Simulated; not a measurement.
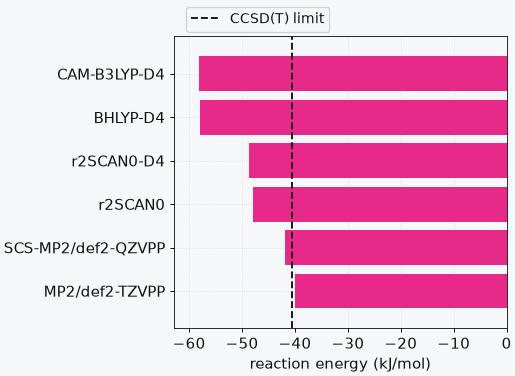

Electronic reaction energy of CH₃BSTe ([TeH]B1CS1) + GaNH₄ ([NH2][GaH2]) → CH₅BGaNS ([GaH2][NH]B1CS1) + H₂Te ([TeH2]) (SMILES in brackets) at several levels (functionals in def2-TZVPP unless a basis is named), isolated molecules at PBE0-D4 triple-zeta geometries, minima by their frequencies, no zero-point or thermal terms. The line is frozen-core CCSD(T) at the basis limit (MP2 extrapolated from triple and quadruple zeta, plus CCSD(T) less MP2 in a smaller set). No dispersion term is added to r2SCAN0. The distance of SCS-MP2/def2-QZVPP and MP2/def2-TZVPP to the limit includes basis error. Core potentials past Kr. The limit lies 7.1 kJ/mol from CCSD(T)/def2-TZVPP, so the line itself is uncertain by a part of that.

What do zero-point energy and temperature add?

Answer. Zero-point change −8.8 kJ/mol; at 298.15 K and 1 bar the CCSD(T) limit plus thermal terms gives an enthalpy of reaction of −48.5 and a free energy of −46.4 kJ/mol (harmonic PBE0-D4 modes, ideal gas).

Give the values.

Answer.
| level | kJ/mol | less CCSD(T) limit |
| --- | --- | --- |
| CAM-B3LYP-D4 | −58.2 | −17.6 |
| BHLYP-D4 | −57.9 | −17.3 |
| r2SCAN0-D4 | −48.6 | −8.0 |
| r2SCAN0 | −48.0 | −7.4 |
| SCS-MP2/def2-QZVPP | −42.0 | −1.3 |
| MP2/def2-TZVPP | −39.9 | 0.7 |
| CCSD(T) limit | −40.6 | 0.0 |

Caveats: no scalar relativity up to krypton; outer-core shells are correlated without core-valence functions, which makes the correlated values less sure; spin-orbit coupling is left out, and with Te it can shift these values; one conformer of each flexible molecule.
